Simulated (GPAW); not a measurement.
# Transmission: Li chain with one Au atom in line

The transmission of a Li chain with one Au atom in line, at zero bias (PBE in GPAW). The grey steps count the channels that the perfect lead has open at each energy, the most that could pass. The atoms stand where they were built, without relaxation. Spin–orbit coupling is left out. Both spins are treated alike.

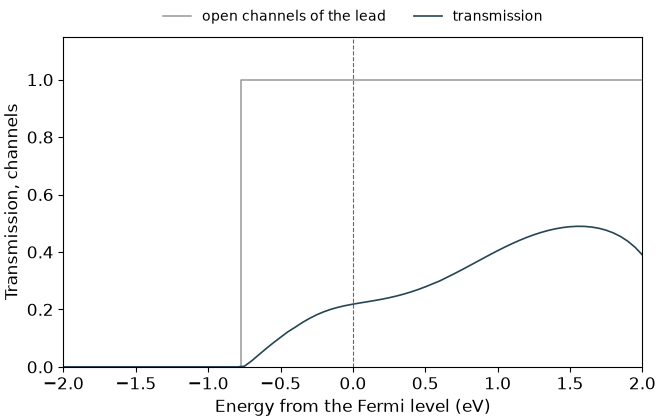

At the Fermi level the lead offers one channel for each spin, of which 0.218 gets through. That makes a conductance of 0.218 G₀ (G₀ = 2e²/h). The leads are straight, evenly spaced chains, which a free chain of such atoms needn't be.

Values given without a source come from calculations.

Cost of the run (GPAW, transmission, PBE, LCAO, Li10Au, 11 atoms, k-mesh 1×1×3, basis szp(dzp), transverse mesh 1×1): 18 s of wall time on 1 thread of Arm Neoverse V2, shared host.
